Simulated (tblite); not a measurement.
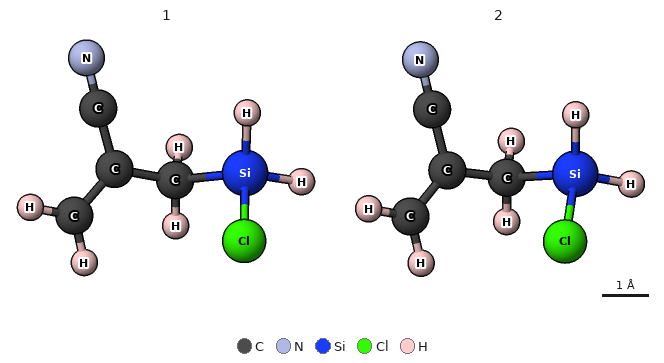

Two geometries of C4H6ClNSi, drawn at one scale. One is the start of a relaxation, the other its converged end. Style: ball-and-stick. Shown at a tilt.

These are results of GFN2-xTB geometry optimisation, gas phase (tblite 0.8.0), not measurements. 

### Which geometry has the lower energy?

Structure 2 is the relaxed one. Over 75 geometry steps the energy falls by 3.41 kcal/mol. The Cl atom moves most after the best rigid fit: 0.24 Å. Largest moves by element: Cl 0.24 Å, H 0.20 Å, C 0.12 Å, N 0.10 Å, Si 0.06 Å. Near-neighbour distances that change, for instance: C–Si 1.867 → 1.918 Å, Cl–Si 2.052 → 2.012 Å, H–Si 1.490 → 1.458 Å, C–C 1.359 → 1.333 Å. Bond angles that change, for instance: C–C–Si 116.5° → 111.1°, C–C–C 119.6° → 115.4°, C–C–C 121.3° → 124.7°.

Time and hardware: the GFN2-xTB geometry optimisation behind this (13 atoms in its input) needed 0.41 s on one thread of Arm Neoverse V2, with a peak memory of 0.18 GiB. The host was shared with other jobs.
